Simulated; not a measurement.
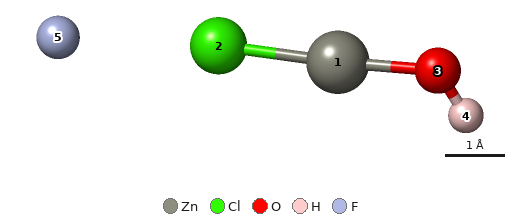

**Figure 1.** The input geometry (ball-and-stick view, seen at a tilt; atoms are numbered from 1 in the order of the input). Sticks mark near contacts. Bond lengths as drawn: Cl–Zn 2.11 Å, H–O 0.95 Å and O–Zn 1.77 Å.

ZnHClOF: molecular dynamics (part 1 of 4)

- system: ZnHClOF, multiplicity 2
- method: UKS BHLYP-D4/def2-mTZVP

It belongs to a series of runs on one base structure; here: dynamics from the highest image of the converged band. Figures and captions count atoms from 1; the log counts them from 0 in places.

## Input
```yaml
crystal:
  periodic: [false, false, false]
  atoms:
    - { symbol: Zn, position_ang: [0.014095, -0.050767, -0.044027] }
    - { symbol: Cl, position_ang: [-0.021366, 0.076976, 2.057428] }
    - { symbol: O, position_ang: [0.014328, -0.051623, -1.814302] }
    - { symbol: H, position_ang: [0.242215, -0.872423, -2.242882] }
    - { symbol: F, position_ang: [0.005428, -0.019563, 4.906683] }
magnetization:
  spin_polarized: true
  initial_magnetization: 1
basis:
  gaussian: { orbitals: def2-mTZVP }
hamiltonian:
  xc: { name: BHLYP }
  dispersion: d4
md:
  timestep: 0.5
  n_steps: 200
  ensemble: nve
  temperature: 100.0
  initial_velocities: maxwell_boltzmann
  seed: 4422
```

Launch command:
```bash
dft run input.yaml --threads 4 --pin off --max-ram 5120MiB --backend cpu --events-out ev --progress --plain --runs-dir out
```

## Output
```
Engine: dft, x86_64-unknown-linux-gnu
Functional definition: BHLYP
  parameter a = 0.5
  exchange = (1 - a)*b88_x + a*exact_x
  correlation = lyp_c
1010 factors; integrals over basis functions are off by at most 4.9e-4 eV
mean field evaluation 1: about -65705.9277 eV, gradient 5.5e1 eV
mean field evaluation 2: about -65348.9426 eV, gradient 1.4e2 eV
mean field evaluation 4: about -65705.4061 eV, gradient 5.1e1 eV
mean field evaluation 8: about -65720.7079 eV, gradient 1.0e0 eV
mean field evaluation 16: about -65720.7916 eV, gradient 9.6e-3 eV
mean field evaluation 32: about -65720.7574 eV, gradient 1.0e-1 eV
mean field -65720.79172057 eV, -2415.1945485783 hartree, gradient 4.6e-7 eV, S^2 0.752140; 4 other end points of the search recorded, 0 dependent functions left out
the calculation of the forces begins
reference -65720.79187367 eV, -2415.1945542045 hartree; 33, 32 occupied and 68, 69 virtual orbitals, 1010 factors
md step     0: t =     0.00 fs  T =   100.0 K  F+E_penalty+E_count = -65720.88595276 eV  E_kin = 0.038778 eV  conserved = -65720.84717476 eV  (216 SCF iters)
these checks for a lower state are left out or cut short: starts, cluster_reference, orbital_swaps, neighbouring_geometries, increment
1010 factors; integrals over basis functions are off by at most 4.9e-4 eV
mean field -65720.78969746 eV, -2415.1944742306 hartree, gradient 3.3e-7 eV, S^2 0.752140; 0 other end points of the search recorded, 0 dependent functions left out
the calculation of the forces begins
reference -65720.78985025 eV, -2415.1944798453 hartree; 33, 32 occupied and 68, 69 virtual orbitals, 1010 factors
md step     1: t =     0.50 fs  T =    95.0 K  F+E_penalty+E_count = -65720.88393819 eV  E_kin = 0.036821 eV  conserved = -65720.84711760 eV  (103 SCF iters)
[... from here on the SCF iterations and repeated set-up lines of each step are left out, up to the last step ...]
md step     2: t =     1.00 fs  T =    82.5 K  F+E_penalty+E_count = -65720.87892896 eV  E_kin = 0.031988 eV  conserved = -65720.84694095 eV  (99 SCF iters)
md step     3: t =     1.50 fs  T =    69.4 K  F+E_penalty+E_count = -65720.87367250 eV  E_kin = 0.026926 eV  conserved = -65720.84674623 eV  (99 SCF iters)
md step     4: t =     2.00 fs  T =    63.1 K  F+E_penalty+E_count = -65720.87114439 eV  E_kin = 0.024481 eV  conserved = -65720.84666378 eV  (101 SCF iters)
md step     5: t =     2.50 fs  T =    66.6 K  F+E_penalty+E_count = -65720.87259540 eV  E_kin = 0.025843 eV  conserved = -65720.84675210 eV  (99 SCF iters)
md step     6: t =     3.00 fs  T =    76.7 K  F+E_penalty+E_count = -65720.87668505 eV  E_kin = 0.029737 eV  conserved = -65720.84694763 eV  (100 SCF iters)
md step     7: t =     3.50 fs  T =    85.9 K  F+E_penalty+E_count = -65720.88042407 eV  E_kin = 0.033305 eV  conserved = -65720.84711863 eV  (101 SCF iters)
md step     8: t =     4.00 fs  T =    87.6 K  F+E_penalty+E_count = -65720.88114991 eV  E_kin = 0.033984 eV  conserved = -65720.84716627 eV  (100 SCF iters)
md step     9: t =     4.50 fs  T =    79.9 K  F+E_penalty+E_count = -65720.87805533 eV  E_kin = 0.030976 eV  conserved = -65720.84707924 eV  (97 SCF iters)
md step    10: t =     5.00 fs  T =    65.8 K  F+E_penalty+E_count = -65720.87241552 eV  E_kin = 0.025498 eV  conserved = -65720.84691776 eV  (99 SCF iters)
md step    11: t =     5.50 fs  T =    51.4 K  F+E_penalty+E_count = -65720.86669888 eV  E_kin = 0.019934 eV  conserved = -65720.84676518 eV  (100 SCF iters)
md step    12: t =     6.00 fs  T =    42.8 K  F+E_penalty+E_count = -65720.86327234 eV  E_kin = 0.016584 eV  conserved = -65720.84668844 eV  (60 SCF iters)
md step    13: t =     6.50 fs  T =    42.8 K  F+E_penalty+E_count = -65720.86333397 eV  E_kin = 0.016616 eV  conserved = -65720.84671834 eV  (56 SCF iters)
md step    14: t =     7.00 fs  T =    50.5 K  F+E_penalty+E_count = -65720.86641590 eV  E_kin = 0.019573 eV  conserved = -65720.84684332 eV  (100 SCF iters)
md step    15: t =     7.50 fs  T =    60.8 K  F+E_penalty+E_count = -65720.87057376 eV  E_kin = 0.023563 eV  conserved = -65720.84701123 eV  (97 SCF iters)
md step    16: t =     8.00 fs  T =    67.3 K  F+E_penalty+E_count = -65720.87322831 eV  E_kin = 0.026087 eV  conserved = -65720.84714124 eV  (97 SCF iters)
md step    17: t =     8.50 fs  T =    65.2 K  F+E_penalty+E_count = -65720.87243862 eV  E_kin = 0.025284 eV  conserved = -65720.84715497 eV  (99 SCF iters)
md step    18: t =     9.00 fs  T =    54.3 K  F+E_penalty+E_count = -65720.86809127 eV  E_kin = 0.021066 eV  conserved = -65720.84702576 eV  (99 SCF iters)
md step    19: t =     9.50 fs  T =    39.8 K  F+E_penalty+E_count = -65720.86225160 eV  E_kin = 0.015434 eV  conserved = -65720.84681724 eV  (101 SCF iters)
md step    20: t =    10.00 fs  T =    29.6 K  F+E_penalty+E_count = -65720.85814304 eV  E_kin = 0.011481 eV  conserved = -65720.84666224 eV  (60 SCF iters)
md step    21: t =    10.50 fs  T =    29.6 K  F+E_penalty+E_count = -65720.85813165 eV  E_kin = 0.011462 eV  conserved = -65720.84666981 eV  (58 SCF iters)
md step    22: t =    11.00 fs  T =    39.4 K  F+E_penalty+E_count = -65720.86210229 eV  E_kin = 0.015268 eV  conserved = -65720.84683448 eV  (102 SCF iters)
md step    23: t =    11.50 fs  T =    52.9 K  F+E_penalty+E_count = -65720.86753989 eV  E_kin = 0.020499 eV  conserved = -65720.84704100 eV  (100 SCF iters)
md step    24: t =    12.00 fs  T =    62.1 K  F+E_penalty+E_count = -65720.87124773 eV  E_kin = 0.024088 eV  conserved = -65720.84715942 eV  (107 SCF iters)
md step    25: t =    12.50 fs  T =    62.4 K  F+E_penalty+E_count = -65720.87132452 eV  E_kin = 0.024191 eV  conserved = -65720.84713379 eV  (108 SCF iters)
md step    26: t =    13.00 fs  T =    54.3 K  F+E_penalty+E_count = -65720.86807063 eV  E_kin = 0.021074 eV  conserved = -65720.84699695 eV  (103 SCF iters)
md step    27: t =    13.50 fs  T =    43.1 K  F+E_penalty+E_count = -65720.86353952 eV  E_kin = 0.016710 eV  conserved = -65720.84682924 eV  (101 SCF iters)
md step    28: t =    14.00 fs  T =    35.1 K  F+E_penalty+E_count = -65720.86031349 eV  E_kin = 0.013603 eV  conserved = -65720.84671006 eV  (102 SCF iters)
md step    29: t =    14.50 fs  T =    35.0 K  F+E_penalty+E_count = -65720.86024969 eV  E_kin = 0.013561 eV  conserved = -65720.84668855 eV  (57 SCF iters)
md step    30: t =    15.00 fs  T =    43.6 K  F+E_penalty+E_count = -65720.86368562 eV  E_kin = 0.016913 eV  conserved = -65720.84677272 eV  (60 SCF iters)
md step    31: t =    15.50 fs  T =    57.7 K  F+E_penalty+E_count = -65720.86930613 eV  E_kin = 0.022378 eV  conserved = -65720.84692851 eV  (100 SCF iters)
md step    32: t =    16.00 fs  T =    71.2 K  F+E_penalty+E_count = -65720.87469351 eV  E_kin = 0.027607 eV  conserved = -65720.84708658 eV  (100 SCF iters)
md step    33: t =    16.50 fs  T =    78.1 K  F+E_penalty+E_count = -65720.87743050 eV  E_kin = 0.030267 eV  conserved = -65720.84716375 eV  (99 SCF iters)
md step    34: t =    17.00 fs  T =    75.5 K  F+E_penalty+E_count = -65720.87638863 eV  E_kin = 0.029285 eV  conserved = -65720.84710409 eV  (100 SCF iters)
md step    35: t =    17.50 fs  T =    66.1 K  F+E_penalty+E_count = -65720.87254861 eV  E_kin = 0.025622 eV  conserved = -65720.84692654 eV  (102 SCF iters)
md step    36: t =    18.00 fs  T =    56.5 K  F+E_penalty+E_count = -65720.86865887 eV  E_kin = 0.021923 eV  conserved = -65720.84673592 eV  (101 SCF iters)
md step    37: t =    18.50 fs  T =    54.1 K  F+E_penalty+E_count = -65720.86762324 eV  E_kin = 0.020961 eV  conserved = -65720.84666206 eV  (101 SCF iters)
md step    38: t =    19.00 fs  T =    61.4 K  F+E_penalty+E_count = -65720.87055912 eV  E_kin = 0.023800 eV  conserved = -65720.84675882 eV  (99 SCF iters)
md step    39: t =    19.50 fs  T =    74.9 K  F+E_penalty+E_count = -65720.87600166 eV  E_kin = 0.029044 eV  conserved = -65720.84695800 eV  (98 SCF iters)
md step    40: t =    20.00 fs  T =    87.1 K  F+E_penalty+E_count = -65720.88091281 eV  E_kin = 0.033785 eV  conserved = -65720.84712784 eV  (104 SCF iters)
md step    41: t =    20.50 fs  T =    91.5 K  F+E_penalty+E_count = -65720.88265769 eV  E_kin = 0.035485 eV  conserved = -65720.84717311 eV  (107 SCF iters)
md step    42: t =    21.00 fs  T =    86.1 K  F+E_penalty+E_count = -65720.88047858 eV  E_kin = 0.033393 eV  conserved = -65720.84708599 eV  (106 SCF iters)
md step    43: t =    21.50 fs  T =    74.1 K  F+E_penalty+E_count = -65720.87566806 eV  E_kin = 0.028741 eV  conserved = -65720.84692724 eV  (101 SCF iters)
md step    44: t =    22.00 fs  T =    61.6 K  F+E_penalty+E_count = -65720.87066781 eV  E_kin = 0.023890 eV  conserved = -65720.84677824 eV  (146 SCF iters)
md step    45: t =    22.50 fs  T =    54.4 K  F+E_penalty+E_count = -65720.86780192 eV  E_kin = 0.021099 eV  conserved = -65720.84670309 eV  (104 SCF iters)
md step    46: t =    23.00 fs  T =    55.5 K  F+E_penalty+E_count = -65720.86825170 eV  E_kin = 0.021521 eV  conserved = -65720.84673059 eV  (103 SCF iters)
md step    47: t =    23.50 fs  T =    63.8 K  F+E_penalty+E_count = -65720.87158612 eV  E_kin = 0.024736 eV  conserved = -65720.84684970 eV  (100 SCF iters)
md step    48: t =    24.00 fs  T =    74.6 K  F+E_penalty+E_count = -65720.87594078 eV  E_kin = 0.028929 eV  conserved = -65720.84701164 eV  (99 SCF iters)
md step    49: t =    24.50 fs  T =    81.7 K  F+E_penalty+E_count = -65720.87880457 eV  E_kin = 0.031663 eV  conserved = -65720.84714109 eV  (102 SCF iters)
md step    50: t =    25.00 fs  T =    80.1 K  F+E_penalty+E_count = -65720.87821037 eV  E_kin = 0.031047 eV  conserved = -65720.84716363 eV  (98 SCF iters)
md step    51: t =    25.50 fs  T =    69.2 K  F+E_penalty+E_count = -65720.87387211 eV  E_kin = 0.026822 eV  conserved = -65720.84704993 eV  (100 SCF iters)
md step    52: t =    26.00 fs  T =    53.5 K  F+E_penalty+E_count = -65720.86758937 eV  E_kin = 0.020737 eV  conserved = -65720.84685239 eV  (98 SCF iters)
md step    53: t =    26.50 fs  T =    40.5 K  F+E_penalty+E_count = -65720.86240483 eV  E_kin = 0.015714 eV  conserved = -65720.84669105 eV  (101 SCF iters)
md step    54: t =    27.00 fs  T =    36.4 K  F+E_penalty+E_count = -65720.86077815 eV  E_kin = 0.014104 eV  conserved = -65720.84667391 eV  (58 SCF iters)
md step    55: t =    27.50 fs  T =    41.7 K  F+E_penalty+E_count = -65720.86297319 eV  E_kin = 0.016163 eV  conserved = -65720.84681035 eV  (102 SCF iters)
md step    56: t =    28.00 fs  T =    51.3 K  F+E_penalty+E_count = -65720.86691526 eV  E_kin = 0.019911 eV  conserved = -65720.84700376 eV  (101 SCF iters)
md step    57: t =    28.50 fs  T =    58.0 K  F+E_penalty+E_count = -65720.86962542 eV  E_kin = 0.022494 eV  conserved = -65720.84713109 eV  (100 SCF iters)
md step    58: t =    29.00 fs  T =    56.6 K  F+E_penalty+E_count = -65720.86908429 eV  E_kin = 0.021956 eV  conserved = -65720.84712811 eV  (100 SCF iters)
md step    59: t =    29.50 fs  T =    47.0 K  F+E_penalty+E_count = -65720.86525329 eV  E_kin = 0.018240 eV  conserved = -65720.84701301 eV  (100 SCF iters)
md step    60: t =    30.00 fs  T =    33.5 K  F+E_penalty+E_count = -65720.85984846 eV  E_kin = 0.012994 eV  conserved = -65720.84685467 eV  (102 SCF iters)
md step    61: t =    30.50 fs  T =    22.1 K  F+E_penalty+E_count = -65720.85530068 eV  E_kin = 0.008573 eV  conserved = -65720.84672813 eV  (97 SCF iters)
md step    62: t =    31.00 fs  T =    17.8 K  F+E_penalty+E_count = -65720.85357732 eV  E_kin = 0.006892 eV  conserved = -65720.84668521 eV  (58 SCF iters)
md step    63: t =    31.50 fs  T =    22.2 K  F+E_penalty+E_count = -65720.85534939 eV  E_kin = 0.008607 eV  conserved = -65720.84674219 eV  (59 SCF iters)
md step    64: t =    32.00 fs  T =    33.1 K  F+E_penalty+E_count = -65720.85972642 eV  E_kin = 0.012849 eV  conserved = -65720.84687739 eV  (98 SCF iters)
md step    65: t =    32.50 fs  T =    45.3 K  F+E_penalty+E_count = -65720.86461011 eV  E_kin = 0.017576 eV  conserved = -65720.84703456 eV  (99 SCF iters)
md step    66: t =    33.00 fs  T =    52.8 K  F+E_penalty+E_count = -65720.86759645 eV  E_kin = 0.020459 eV  conserved = -65720.84713727 eV  (100 SCF iters)
md step    67: t =    33.50 fs  T =    51.7 K  F+E_penalty+E_count = -65720.86717166 eV  E_kin = 0.020051 eV  conserved = -65720.84712090 eV  (100 SCF iters)
md step    68: t =    34.00 fs  T =    43.1 K  F+E_penalty+E_count = -65720.86367959 eV  E_kin = 0.016702 eV  conserved = -65720.84697772 eV  (100 SCF iters)
md step    69: t =    34.50 fs  T =    32.5 K  F+E_penalty+E_count = -65720.85938533 eV  E_kin = 0.012602 eV  conserved = -65720.84678323 eV  (98 SCF iters)
md step    70: t =    35.00 fs  T =    27.4 K  F+E_penalty+E_count = -65720.85728559 eV  E_kin = 0.010623 eV  conserved = -65720.84666291 eV  (97 SCF iters)
md step    71: t =    35.50 fs  T =    32.3 K  F+E_penalty+E_count = -65720.85921268 eV  E_kin = 0.012510 eV  conserved = -65720.84670231 eV  (58 SCF iters)
md step    72: t =    36.00 fs  T =    45.6 K  F+E_penalty+E_count = -65720.86456426 eV  E_kin = 0.017688 eV  conserved = -65720.84687591 eV  (60 SCF iters)
md step    73: t =    36.50 fs  T =    60.9 K  F+E_penalty+E_count = -65720.87068448 eV  E_kin = 0.023616 eV  conserved = -65720.84706833 eV  (97 SCF iters)
md step    74: t =    37.00 fs  T =    70.7 K  F+E_penalty+E_count = -65720.87459111 eV  E_kin = 0.027426 eV  conserved = -65720.84716533 eV  (101 SCF iters)
md step    75: t =    37.50 fs  T =    71.2 K  F+E_penalty+E_count = -65720.87472266 eV  E_kin = 0.027596 eV  conserved = -65720.84712623 eV  (97 SCF iters)
md step    76: t =    38.00 fs  T =    63.5 K  F+E_penalty+E_count = -65720.87160871 eV  E_kin = 0.024620 eV  conserved = -65720.84698885 eV  (147 SCF iters)
md step    77: t =    38.50 fs  T =    52.9 K  F+E_penalty+E_count = -65720.86733322 eV  E_kin = 0.020504 eV  conserved = -65720.84682964 eV  (100 SCF iters)
md step    78: t =    39.00 fs  T =    45.5 K  F+E_penalty+E_count = -65720.86436109 eV  E_kin = 0.017640 eV  conserved = -65720.84672117 eV  (102 SCF iters)
md step    79: t =    39.50 fs  T =    45.6 K  F+E_penalty+E_count = -65720.86438718 eV  E_kin = 0.017680 eV  conserved = -65720.84670742 eV  (60 SCF iters)
md step    80: t =    40.00 fs  T =    53.7 K  F+E_penalty+E_count = -65720.86762616 eV  E_kin = 0.020832 eV  conserved = -65720.84679422 eV  (107 SCF iters)
md step    81: t =    40.50 fs  T =    66.5 K  F+E_penalty+E_count = -65720.87271799 eV  E_kin = 0.025770 eV  conserved = -65720.84694795 eV  (99 SCF iters)
md step    82: t =    41.00 fs  T =    77.8 K  F+E_penalty+E_count = -65720.87727384 eV  E_kin = 0.030172 eV  conserved = -65720.84710147 eV  (103 SCF iters)
md step    83: t =    41.50 fs  T =    81.9 K  F+E_penalty+E_count = -65720.87894726 eV  E_kin = 0.031773 eV  conserved = -65720.84717405 eV  (102 SCF iters)
md step    84: t =    42.00 fs  T =    76.3 K  F+E_penalty+E_count = -65720.87668391 eV  E_kin = 0.029572 eV  conserved = -65720.84711146 eV  (100 SCF iters)
md step    85: t =    42.50 fs  T =    63.4 K  F+E_penalty+E_count = -65720.87151602 eV  E_kin = 0.024584 eV  conserved = -65720.84693246 eV  (102 SCF iters)
md step    86: t =    43.00 fs  T =    50.2 K  F+E_penalty+E_count = -65720.86622114 eV  E_kin = 0.019481 eV  conserved = -65720.84674055 eV  (101 SCF iters)
md step    87: t =    43.50 fs  T =    44.0 K  F+E_penalty+E_count = -65720.86372844 eV  E_kin = 0.017064 eV  conserved = -65720.84666435 eV  (101 SCF iters)
md step    88: t =    44.00 fs  T =    47.5 K  F+E_penalty+E_count = -65720.86519286 eV  E_kin = 0.018435 eV  conserved = -65720.84675786 eV  (103 SCF iters)
md step    89: t =    44.50 fs  T =    57.4 K  F+E_penalty+E_count = -65720.86919606 eV  E_kin = 0.022242 eV  conserved = -65720.84695389 eV  (100 SCF iters)
md step    90: t =    45.00 fs  T =    66.1 K  F+E_penalty+E_count = -65720.87274196 eV  E_kin = 0.025621 eV  conserved = -65720.84712102 eV  (100 SCF iters)
md step    91: t =    45.50 fs  T =    67.2 K  F+E_penalty+E_count = -65720.87322882 eV  E_kin = 0.026065 eV  conserved = -65720.84716348 eV  (98 SCF iters)
md step    92: t =    46.00 fs  T =    58.9 K  F+E_penalty+E_count = -65720.86993190 eV  E_kin = 0.022859 eV  conserved = -65720.84707310 eV  (101 SCF iters)
md step    93: t =    46.50 fs  T =    44.5 K  F+E_penalty+E_count = -65720.86418297 eV  E_kin = 0.017272 eV  conserved = -65720.84691118 eV  (100 SCF iters)
md step    94: t =    47.00 fs  T =    30.2 K  F+E_penalty+E_count = -65720.85846089 eV  E_kin = 0.011700 eV  conserved = -65720.84676072 eV  (101 SCF iters)
md step    95: t =    47.50 fs  T =    21.7 K  F+E_penalty+E_count = -65720.85510215 eV  E_kin = 0.008415 eV  conserved = -65720.84668731 eV  (99 SCF iters)
md step    96: t =    48.00 fs  T =    22.0 K  F+E_penalty+E_count = -65720.85525333 eV  E_kin = 0.008533 eV  conserved = -65720.84672042 eV  (103 SCF iters)
md step    97: t =    48.50 fs  T =    29.8 K  F+E_penalty+E_count = -65720.85839610 eV  E_kin = 0.011549 eV  conserved = -65720.84684732 eV  (98 SCF iters)
md step    98: t =    49.00 fs  T =    40.1 K  F+E_penalty+E_count = -65720.86255589 eV  E_kin = 0.015541 eV  conserved = -65720.84701504 eV  (101 SCF iters)
md step    99: t =    49.50 fs  T =    46.5 K  F+E_penalty+E_count = -65720.86515645 eV  E_kin = 0.018014 eV  conserved = -65720.84714263 eV  (98 SCF iters)
md step   100: t =    50.00 fs  T =    44.2 K  F+E_penalty+E_count = -65720.86429427 eV  E_kin = 0.017142 eV  conserved = -65720.84715261 eV  (102 SCF iters)
md step   101: t =    50.50 fs  T =    33.2 K  F+E_penalty+E_count = -65720.85991223 eV  E_kin = 0.012892 eV  conserved = -65720.84702046 eV  (100 SCF iters)
md step   102: t =    51.00 fs  T =    18.8 K  F+E_penalty+E_count = -65720.85411866 eV  E_kin = 0.007307 eV  conserved = -65720.84681196 eV  (100 SCF iters)
md step   103: t =    51.50 fs  T =     9.0 K  F+E_penalty+E_count = -65720.85013551 eV  E_kin = 0.003475 eV  conserved = -65720.84666019 eV  (59 SCF iters)
md step   104: t =    52.00 fs  T =     9.3 K  F+E_penalty+E_count = -65720.85027916 eV  E_kin = 0.003607 eV  conserved = -65720.84667199 eV  (57 SCF iters)
md step   105: t =    52.50 fs  T =    19.4 K  F+E_penalty+E_count = -65720.85437004 eV  E_kin = 0.007531 eV  conserved = -65720.84683881 eV  (57 SCF iters)
md step   106: t =    53.00 fs  T =    33.0 K  F+E_penalty+E_count = -65720.85985947 eV  E_kin = 0.012815 eV  conserved = -65720.84704411 eV  (100 SCF iters)
md step   107: t =    53.50 fs  T =    42.3 K  F+E_penalty+E_count = -65720.86356733 eV  E_kin = 0.016408 eV  conserved = -65720.84715933 eV  (145 SCF iters)
```

The BHLYP-D4/def2-mTZVP dynamics run behind this (5 atoms in its input) took 7.2 min on 4 threads of AMD EPYC 9R45 (Zen 5), with a peak memory of 0.39 GiB. The host was shared with other jobs. The program was a development build.
